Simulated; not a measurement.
# Tc of Ti (P6_3/mmc) from its phonons

Wanted: λ, ω_log and Tc of Ti (P6_3/mmc). The cell shown first is a relaxed one, from steps not shown here.

Method: DFT PBE, scalar-relativistic, plane waves, PAW; PAW set soft_1.

## Step 1: The cell after earlier relaxation steps

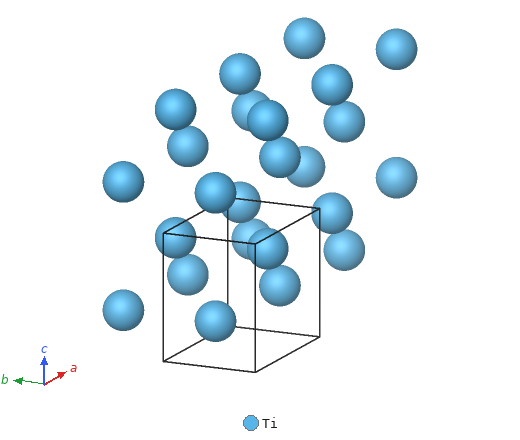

The cell as given, from a free direction (titanium blue). 3×2×2 cells are drawn.

Coordinates:

```cif
data_structure
_symmetry_space_group_name_H-M 'P6_3/mmc'
_symmetry_Int_Tables_number 194
_cell_length_a 2.9376
_cell_length_b 2.9376
_cell_length_c 4.6526
_cell_angle_alpha 90.000
_cell_angle_beta 90.000
_cell_angle_gamma 120.000
_cell_volume 34.77
loop_
_atom_site_label
_atom_site_type_symbol
_atom_site_symmetry_multiplicity
_atom_site_Wyckoff_symbol
_atom_site_fract_x
_atom_site_fract_y
_atom_site_fract_z
_atom_site_occupancy
Ti1 Ti 2 c 0.33333 0.66667 0.25000 1
```

## Step 2: Resistivity: q 6×6×3, k 12×12×9, scattering 24×24×12

The run that gives the couplings also evaluates McMillan's and Allen and Dynes's formulas and, where asked, the Eliashberg equations, over a range of μ*.

File input.yaml:

```yaml
crystal:
  lattice:
    - [2.9375799371, 0.0, 0.0]
    - [-1.4687899685, 2.5440188512, 0.0]
    - [0.0, 0.0, 4.6525729284]
  atoms:
    - { symbol: Ti, position: [0.3333333333, 0.6666666667, 0.25] }
    - { symbol: Ti, position: [0.6666666667, 0.3333333333, 0.75] }
kpoints:
  mp_grid: { grid: [12, 12, 9] }
hamiltonian:
  xc: pbe
  pseudopotentials: { kind: paw, paw: { folder: soft_1 } }
scf:
  occupations: { method: methfessel_paxton, width: 0.2 }
output:
  eigenvalues: true
phonons:
  method: dfpt
  qmesh: [6, 6, 3]
  temperatures: { t_max: 1000, t_step: 50 }
  qpath:
    path:
      - [[0.0, 0.0, 0.0], [0.5, 0.0, 0.0], [0.33333333, 0.33333333, 0.0], [0.0, 0.0, 0.0], [0.0, 0.0, 0.5], [0.5, 0.0, 0.5], [0.33333333, 0.33333333, 0.5], [0.0, 0.0, 0.5]]
      - [[0.5, 0.0, 0.5], [0.5, 0.0, 0.0]]
    npoints: 6
  electrical_resistivity:
    mesh: [24, 24, 12]
    temperatures: [20.0, 50.0, 80.0, 100.0, 150.0, 200.0, 273.0, 300.0, 400.0, 500.0, 600.0, 800.0]
  superconductivity: { mesh: [24, 24, 12] }
```

Launch:

```bash
$ dft run input.yaml --threads 16 --pin off --max-ram 92160MiB --backend cuda --events-out ev --progress --plain --runs-dir out --max-vram 78GiB
```

Numbers of over 12 decimals in the logs are rounded to 6 here.

Output:

```text
Engine: dft, aarch64-unknown-linux-gnu
Pseudopotentials: kind: paw
Pseudopotential: Ti, paw, valence charge 12, recommended cutoff 420 eV (normal), soft_1/Ti.paw
Functional definition: PBE
  parameter kappa = 0.804
  parameter beta = 0.066725
  exchange = pbe_x(kappa = kappa, mu = beta*pi^2/3)
  correlation = pbe_c(beta = beta)
[...]
Crystal: 2 atoms, lattice volume = 34.770 Å³
Basis set: ecut = 420 eV, 687 PW (Γ), exchange–correlation on 40×40×64 points (8 copies of the dense FFT grid, shifted against one another)
Bands: 16, of which v1, the nominal top of the filled ones, is band 12 counted from 1 (11 counted from 0)
Symmetry: 24 space group operations
k-points: 95 of 1296
Non-local potential: Ti, projectors of the file, l = 0: 3, l = 1: 2, l = 2: 3, l = 3: 1
PAW form: soft (Blöchl's): semilocal exchange-correlation on the pseudo side does not see the compensation charge
PAW one-centre angular grid: Ti, 590 points (default); XC on 64 Gauss nodes
Initial density: superposition of atomic densities (chi_scale 0.1, normalization cell)
Initial wavefunctions: pseudopotential atomic-orbital guess
[...]
Functional: x = pbe(κ = 0.804, μ = 0.219515), c = pbe(β = 0.066725)
[...]
SCF iter   1: F=—  HF=-4999.731649 eV  |F-HF|=—  |Δ(HF+E_count)|=         —  Δρ=5.92e-2  dr2=1.27e0  ethr=3.10e-3  ⟨swp⟩=4.8  Hψ=12420  notcnv=0
automatic band count: the SCF goes on with 20 bands, as 16 were too few: they end inside the smearing window of the response
preconditioner: auto → none  [metal: Δε(μ)=0.017 eV  Ē_g=4.514 eV  σ=0.200 eV  W_gap=0.07  n_scr=8 (ndim 8)  ℏωp=17.8 eV  f_vac=0.000  D(μ)=1.65/eV (n_scr^D=22)  sad-step TF]
SCF iter   2: F=—  HF=-4999.470228 eV  |F-HF|=—  |Δ(HF+E_count)|=   2.61e-1  S|Δr|=    0.00e0  Δρ=3.45e-2  dr2=4.56e-1  ethr=3.10e-3  ⟨swp⟩=2.0  Hψ=3273  notcnv=0  defer=63
[...]
SCF iter   8: F=-4999.334902 eV  HF=-4999.334902 eV  |F-HF|=9.09e-13  |Δ(HF+E_count)|=  1.55e-11  S|Δr|=    0.00e0  Δρ=6.04e-8  dr2=3.59e-13  ethr=1.00e-12  ⟨swp⟩=6.3  Hψ=6583  notcnv=0
SCF 1 converged in 8 iterations: F = -4999.334902 eV  dr2 = 3.59e-13
  greatest PAW one-centre occupation: 0.999 electrons in one spin orbital (limit 2), on the Ti atom at site 0 (counted from 0), in its partial waves of l = 0
[...]
NSCF: frozen V_eff on 95 k-points, pencils in batches of 32, up to order 80
[...]
NSCF: frozen V_eff on 95 k-points
[...]
DFPT response loops at q = (0, 0, 0) (fractional): preconditioner auto → Kerker (q_TF=auto, 2.565 Å⁻¹) (partly filled bands, converged f_vac=0.000); β = 1.00, the filter's whole step (`scf.mixing.beta` (0.50) is not read by the response loops under this deck's `scf.mixing.preconditioner`; to damp them name `kerker` or `kerker_dos`, under which they read `scf.mixing.beta`, and type it under 1.00, their step now; both keys bind the ground state too); Anderson in place of MSR1; while a model of the screening serves, it and β = 1 on shorter waves in the place of filter and β
[...]
NSCF: frozen V_eff on 95 k-points
[...]
DFPT response loops at q = (0, 0, 0.333333) (fractional): mixed as the last ones told, above
[...]
DFPT response loops at q = (0, 0.166667, 0) (fractional): mixed as the last ones told, above
[...]
DFPT response loops at q = (0, 0.166667, 0.333333) (fractional): mixed as the last ones told, above
[...]
DFPT response loops at q = (0, 0.333333, 0) (fractional): mixed as the last ones told, above
[...]
DFPT response loops at q = (0, 0.333333, 0.333333) (fractional): mixed as the last ones told, above
[...]
DFPT response loops at q = (0, -0.5, 0) (fractional): mixed as the last ones told, above
[...]
DFPT response loops at q = (0, -0.5, 0.333333) (fractional): mixed as the last ones told, above
[...]
DFPT response loops at q = (0.166667, 0.166667, 0) (fractional): mixed as the last ones told, above
[...]
DFPT response loops at q = (0.166667, 0.166667, 0.333333) (fractional): mixed as the last ones told, above
[...]
DFPT response loops at q = (0.166667, 0.333333, 0) (fractional): mixed as the last ones told, above
[...]
SCF 2 converged in 8 iterations: F = -4999.334902 eV  dr2 = 3.49e-13
[...]
SCF converged after 8 iterations
[...]
mean free path at 20 K (of a tensor a third of its trace): 6534 nm by what each carries, 2764 by the Fermi surface alone
  mean free path at 50 K (of a tensor a third of its trace): 91.5 nm by what each carries, 59.0 by the Fermi surface alone
  Hall coefficient in a weak field at 50 K (a third of the trace): 2.305e-10 m³/C (as a tensor it moves by 15.5 % between the two finest meshes); by each state's relaxation time: 1.492e-10 m³/C; by a constant relaxation time: -2.035e-11 m³/C
  mean free path at 80 K (of a tensor a third of its trace): 21.8 nm by what each carries, 17.2 by the Fermi surface alone
  Hall coefficient in a weak field at 80 K (a third of the trace): 7.457e-11 m³/C (as a tensor it moves by 17.9 % between the two finest meshes); by each state's relaxation time: 4.454e-11 m³/C; by a constant relaxation time: -2.107e-11 m³/C
  mean free path at 100 K (of a tensor a third of its trace): 13.2 nm by what each carries, 11.0 by the Fermi surface alone
  Hall coefficient in a weak field at 100 K (a third of the trace): 3.791e-11 m³/C (as a tensor it moves by 14.9 % between the two finest meshes); by each state's relaxation time: 2.325e-11 m³/C; by a constant relaxation time: -2.142e-11 m³/C
  mean free path at 150 K (of a tensor a third of its trace): 6.57 nm by what each carries, 5.76 by the Fermi surface alone
  Hall coefficient in a weak field at 150 K (a third of the trace): 8.896e-12 m³/C (as a tensor it moves by 10.3 % between the two finest meshes); by each state's relaxation time: 6.222e-12 m³/C; by a constant relaxation time: -2.194e-11 m³/C
  mean free path at 200 K (of a tensor a third of its trace): 4.44 nm by what each carries, 3.95 by the Fermi surface alone
  Hall coefficient in a weak field at 200 K (a third of the trace): 9.982e-13 m³/C (as a tensor it moves by 8.3 % between the two finest meshes); by each state's relaxation time: 6.892e-13 m³/C; by a constant relaxation time: -2.229e-11 m³/C
  mean free path at 273 K (of a tensor a third of its trace): 3.06 nm by what each carries, 2.74 by the Fermi surface alone
  Hall coefficient in a weak field at 273 K (a third of the trace): -5.000e-12 m³/C (as a tensor it moves by 6.0 % between the two finest meshes); by each state's relaxation time: -4.383e-12 m³/C; by a constant relaxation time: -2.287e-11 m³/C
  mean free path at 300 K (of a tensor a third of its trace): 2.76 nm by what each carries, 2.46 by the Fermi surface alone
  Hall coefficient in a weak field at 300 K (a third of the trace): -6.806e-12 m³/C (as a tensor it moves by 5.4 % between the two finest meshes); by each state's relaxation time: -6.032e-12 m³/C; by a constant relaxation time: -2.314e-11 m³/C
  mean free path at 400 K (of a tensor a third of its trace): 2.02 nm by what each carries, 1.79 by the Fermi surface alone
  Hall coefficient in a weak field at 400 K (a third of the trace): -1.288e-11 m³/C (as a tensor it moves by 3.5 % between the two finest meshes); by each state's relaxation time: -1.179e-11 m³/C; by a constant relaxation time: -2.440e-11 m³/C
  mean free path at 500 K (of a tensor a third of its trace): 1.60 nm by what each carries, 1.41 by the Fermi surface alone
  Hall coefficient in a weak field at 500 K (a third of the trace): -1.836e-11 m³/C (as a tensor it moves by 2.2 % between the two finest meshes); by each state's relaxation time: -1.714e-11 m³/C; by a constant relaxation time: -2.593e-11 m³/C
  mean free path at 600 K (of a tensor a third of its trace): 1.33 nm by what each carries, 1.17 by the Fermi surface alone
  Hall coefficient in a weak field at 600 K (a third of the trace): -2.322e-11 m³/C (as a tensor it moves by 1.7 % between the two finest meshes); by each state's relaxation time: -2.195e-11 m³/C; by a constant relaxation time: -2.740e-11 m³/C
  mean free path at 800 K (of a tensor a third of its trace): 0.992 nm by what each carries, 0.862 by the Fermi surface alone
  Hall coefficient in a weak field at 800 K (a third of the trace): -3.015e-11 m³/C (as a tensor it moves by 2.4 % between the two finest meshes); by each state's relaxation time: -2.896e-11 m³/C; by a constant relaxation time: -2.874e-11 m³/C
  the resistivity times a path that all electrons share, by the Fermi surface of the deck's mesh alone (a third of the trace): 1.179e-15 Ω·m²
  not converged in the mesh (λ; λ_tr; the resistivity at 20 K by 33.21 %; the resistivity at 50 K by 13.53 %; the resistivity at 80 K by 4.51 %; the resistivity at 100 K by 2.16 %; the resistivity at 150 K by 2.17 %; the resistivity at 800 K by 2.79 %): between neighbouring meshes, the two finest first, λ moves by 2.57 % and 22.67 %, λ_tr by 1.88 % and 18.21 % and the resistivity by up to 33.21 % and 50.71 %; an estimate, no bound, puts it up to 6.3e-7 % above the Boltzmann equation's exact value after up to 8 iterations (at most 30 are made, fewer where the estimate is under 1.0e-6 % of each spin channel's own resistivity)
  vibrations of 108 cells: unjudged by the run; compare a larger repeat
  the changes of the potential over all sites missed a rigid shift's by 0.00 % (the site terms' by 0.00 %)
  at the force constants' own smearing the fine mesh and the k-points of their solves give squared frequencies that differ by 4.2 % of the larger at the most, at (0.3333, 0.3333, 0.3333)
--- Superconductivity: potentials and phonons of a 6×6×3 supercell ---
           mesh         λ    ħω_log (meV)  μ* declared at (meV)
       24×24×12    0.5509          16.279               19.645
        12×12×6    0.5368          16.408               19.593
          6×6×3    0.6585          18.081               20.750
  λ by the species' shares of the modes' patterns: Ti 0.5509
  with the Fermi level up to 35.1 meV (the hardest mode) off, states and modes as they are: density of states 0.8557 to 1.0016 /eV of one spin and cell, λ 0.5098 to 0.6300
  transition temperature on the deck's mesh (K), isotropic and anisotropic, restricted to the Fermi surface (FSR) and over the full bandwidth (FBW), and the last with the density of states resolved in a narrower window:
        μ*   McMillan   Allen–Dynes      iso. FSR      iso. FBW    aniso. FSR    aniso. FBW  narrow window
      0.08      4.149         4.269         3.921         3.914         4.184         4.216          4.209
      0.10      3.283         3.369         3.008         3.004         3.282         3.308          3.300
      0.12      2.515         2.575         2.235         2.235         2.515         2.539          2.529
      0.13      2.171         2.220         1.900         1.903         2.180         2.205          2.193
      0.14      1.853         1.894         1.598         1.605         1.878         1.903          1.890
      0.16      1.300         1.326         1.092         1.104         1.365         1.391          1.376
      0.20      0.523         0.532         0.426         0.443         0.664         0.691          0.673
  isotope coefficients −∂ln Tc/∂ln M under μ* = 0.13, the force constants as they are, of the isotropic transitions restricted to the Fermi surface and over the full bandwidth: Ti 0.358 and 0.358
  gaps at the Fermi level over the full bandwidth under μ* = 0.1, 0.827 K: 0.291 to 0.653 meV
  gaps at the Fermi level over the full bandwidth under μ* = 0.13, 0.551 K: 0.171 to 0.452 meV
  gaps at the Fermi level over the full bandwidth under μ* = 0.16, 0.348 K: 0.091 to 0.298 meV
  not converged in the mesh (λ, the transition temperature): between neighbouring meshes, the two finest first, λ moves by 2.57 % and 22.67 % and the anisotropic transition temperature over the full bandwidth at μ* = 0.13 by 13.66 % and 144.92 %; converged means that the two finest part by at most 2.00 % and 5.00 %
  vibrations of 108 cells: unjudged by the run; compare a larger repeat
  the changes of the potential over all sites missed a rigid shift's by 0.00 % (the site terms' by 0.00 %)
  at the force constants' own smearing the fine mesh and the k-points of their solves give squared frequencies that differ by 4.2 % of the larger at the most, at (0.3333, 0.3333, 0.3333)
```

It took 1.7 min on 1 × NVIDIA GB200 with 16 threads of Arm Neoverse V2, shared host; peak memory 7.4 GiB.

The column dr2 measures how far the density is from self-consistency, as an energy; F and HF (Harris–Foulkes) agree once it is small.

Numbers from this step:

| Quantity | Value |
| --- | --- |
| volume per atom | 17.38 Å³/atom |
| metallic on mesh | yes |
| gap on the k-mesh | 0 eV |
| zero-point energy | 0.06723 eV/cell |
| share of imaginary modes in the plain interpolation between solved wavevectors | 0 |
| highest frequency, solved or plainly interpolated | 281.9 cm⁻¹ |
| Debye temperature (second moment) | 351 K |
| resistivity at 300 K | 47.96 μΩ cm, mean of the axes |
| coupling constant λ | 0.5509 |
| density of states at the Fermi level | 0.899 states/eV a spin and cell |
| log mean phonon energy ħω_log | 16.28 meV |
| transport coupling constant λ_tr | 0.5991, 0.5991, 0.6461 (xx, yy, zz) |
| Drude plasma energy | 3.797, 3.797, 3.84 eV (xx, yy, zz) |
| resistivity times mean free path | 12.51, 12.51, 10.34 × 10⁻¹⁶ Ω m² (xx, yy, zz) |
| second-moment phonon energy ħω₂ | 19.64 meV |
| coupling λ by branch | 0.187, 0.122, 0.0564, 0.0677, 0.0593, 0.0581 (branches by rank of frequency) |

Transition temperatures:

```csv
μ*,McMillan Tc (K),Allen–Dynes Tc (K),isotropic Fermi-surface Tc (K),isotropic full bandwidth Tc (K),anisotropic Fermi-surface Tc (K),anisotropic full bandwidth Tc (K),anisotropic narrow window Tc (K)
0.08,4.15,4.27,3.92,3.91,4.18,4.22,4.21
0.1,3.28,3.37,3.01,3,3.28,3.31,3.3
0.12,2.52,2.58,2.23,2.24,2.51,2.54,2.53
0.13,2.17,2.22,1.9,1.9,2.18,2.21,2.19
0.14,1.85,1.89,1.6,1.6,1.88,1.9,1.89
0.16,1.3,1.33,1.09,1.1,1.36,1.39,1.38
0.2,0.523,0.532,0.426,0.443,0.664,0.691,0.673
```

## Step 3: Coupling and resistivity: q 6×6×3, k 18×18×12, scattering 30×30×16

The next rung changes the k mesh of the density and its response; the scattering mesh, which samples the Fermi surface.

Changes to input.yaml since step 2:

```diff
@@ -9,3 +9,3 @@
 kpoints:
-  mp_grid: { grid: [12, 12, 9] }
+  mp_grid: { grid: [18, 18, 12] }
 hamiltonian:
@@ -27,4 +27,4 @@
   electrical_resistivity:
-    mesh: [24, 24, 12]
+    mesh: [30, 30, 16]
     temperatures: [20.0, 50.0, 80.0, 100.0, 150.0, 200.0, 273.0, 300.0, 400.0, 500.0, 600.0, 800.0]
-  superconductivity: { mesh: [24, 24, 12] }
+  superconductivity: { mesh: [30, 30, 16] }
```

Output:

```text
[...]
Crystal: 2 atoms, lattice volume = 34.770 Å³
Basis set: ecut = 420 eV, 687 PW (Γ), exchange–correlation on 40×40×64 points (8 copies of the dense FFT grid, shifted against one another)
Bands: 16, of which v1, the nominal top of the filled ones, is band 12 counted from 1 (11 counted from 0)
Symmetry: 24 space group operations
k-points: 259 of 3888
[...]
SCF iter   1: F=—  HF=-4999.731890 eV  |F-HF|=—  |Δ(HF+E_count)|=         —  Δρ=5.91e-2  dr2=1.27e0  ethr=3.10e-3  ⟨swp⟩=4.6  Hψ=33577  notcnv=0
[...]
SCF iter   2: F=—  HF=-4999.469942 eV  |F-HF|=—  |Δ(HF+E_count)|=   2.62e-1  S|Δr|=    0.00e0  Δρ=3.45e-2  dr2=4.55e-1  ethr=3.10e-3  ⟨swp⟩=2.0  Hψ=8824  notcnv=0  defer=257
[...]
SCF iter   8: F=-4999.335354 eV  HF=-4999.335354 eV  |F-HF|=1.82e-12  |Δ(HF+E_count)|=  3.37e-11  S|Δr|=    0.00e0  Δρ=6.51e-8  dr2=4.55e-13  ethr=1.00e-12  ⟨swp⟩=8.1  Hψ=19632  notcnv=0
SCF 1 converged in 8 iterations: F = -4999.335354 eV  dr2 = 4.55e-13
[...]
NSCF: frozen V_eff on 259 k-points, pencils in batches of 32, up to order 80
[...]
NSCF: frozen V_eff on 259 k-points
[...]
SCF 2 converged in 8 iterations: F = -4999.335354 eV  dr2 = 4.51e-13
[...]
SCF converged after 8 iterations
[...]
not converged in the mesh (λ; the resistivity at 20 K by 7.32 %; the resistivity at 100 K by 2.16 %; the resistivity at 150 K by 2.43 %; the resistivity at 200 K by 2.47 %; the resistivity at 273 K by 2.55 %; the resistivity at 300 K by 2.58 %; the resistivity at 400 K by 2.69 %; the resistivity at 500 K by 2.75 %; the resistivity at 600 K by 2.76 %; the resistivity at 800 K by 2.81 %): between neighbouring meshes, [...]
  vibrations of 108 cells: unjudged by the run; compare a larger repeat
[...]
--- Superconductivity: potentials and phonons of a 6×6×3 supercell ---
           mesh         λ    ħω_log (meV)  μ* declared at (meV)
       30×30×16    0.5505          16.297               19.675
        15×15×8    0.5622          16.251               19.644
  λ by the species' shares of the modes' patterns: Ti 0.5505
[...]
0.08      4.143         4.263         3.915         3.918         4.175         4.216          4.209
      0.10      3.277         3.363         3.002         3.005         3.272         3.306          3.298
      0.12      2.510         2.570         2.229         2.234         2.504         2.535          2.524
      0.13      2.165         2.215         1.895         1.902         2.170         2.200          2.188
      0.14      1.848         1.888         1.593         1.603         1.867         1.897          1.884
      0.16      1.296         1.322         1.088         1.101         1.354         1.384          1.368
      0.20      0.520         0.529         0.423         0.440         0.654         0.683          0.665
[...]
vibrations of 108 cells: unjudged by the run; compare a larger repeat
[...]
```

The job ended after 2.6 min (1 × NVIDIA GB200 with 16 threads; peak memory 17 GiB; 25 min of CPU time).

Numbers from this step:

| Property | Result |
| --- | --- |
| zero-point energy | 0.06739 eV/cell |
| highest frequency, solved or plainly interpolated | 283.1 cm⁻¹ |
| Debye temperature (second moment) | 352 K |
| resistivity at 300 K | 47.93 μΩ cm, mean of the axes |
| coupling constant λ | 0.5505 |
| density of states at the Fermi level | 0.8991 states/eV a spin and cell |
| log mean phonon energy ħω_log | 16.3 meV |
| transport coupling constant λ_tr | 0.6005, 0.6005, 0.6468 (xx, yy, zz) |
| Drude plasma energy | 3.78, 3.78, 3.876 eV (xx, yy, zz) |
| resistivity times mean free path | 12.7, 12.7, 10.11 × 10⁻¹⁶ Ω m² (xx, yy, zz) |
| second-moment phonon energy ħω₂ | 19.68 meV |
| coupling λ by branch | 0.187, 0.121, 0.0565, 0.0688, 0.0594, 0.0582 (branches by rank of frequency) |

Transition temperatures:

```csv
μ*,McMillan Tc (K),Allen–Dynes Tc (K),isotropic Fermi-surface Tc (K),isotropic full bandwidth Tc (K),anisotropic Fermi-surface Tc (K),anisotropic full bandwidth Tc (K),anisotropic narrow window Tc (K)
0.08,4.14,4.26,3.91,3.92,4.17,4.22,4.21
0.1,3.28,3.36,3,3,3.27,3.31,3.3
0.12,2.51,2.57,2.23,2.23,2.5,2.53,2.52
0.13,2.17,2.21,1.89,1.9,2.17,2.2,2.19
0.14,1.85,1.89,1.59,1.6,1.87,1.9,1.88
0.16,1.3,1.32,1.09,1.1,1.35,1.38,1.37
0.2,0.52,0.529,0.423,0.44,0.654,0.683,0.665
```

Between step 2 and this run (k-mesh 18×18×12 and scattering mesh 30×30×16) the value for the coupling constant λ moves from 0.551 to 0.550.

(Continued in part 2 of 2.)

[Logs are printed without paths, hosts, clocks, repeated set-up lines and the standing remarks that a program may print on its own settings, such as how far it seeks lower states.]

[Hosts, paths, dates, database ids (printed as entryN), source tags and the programs' standing remarks are cut or masked in the printed files.]
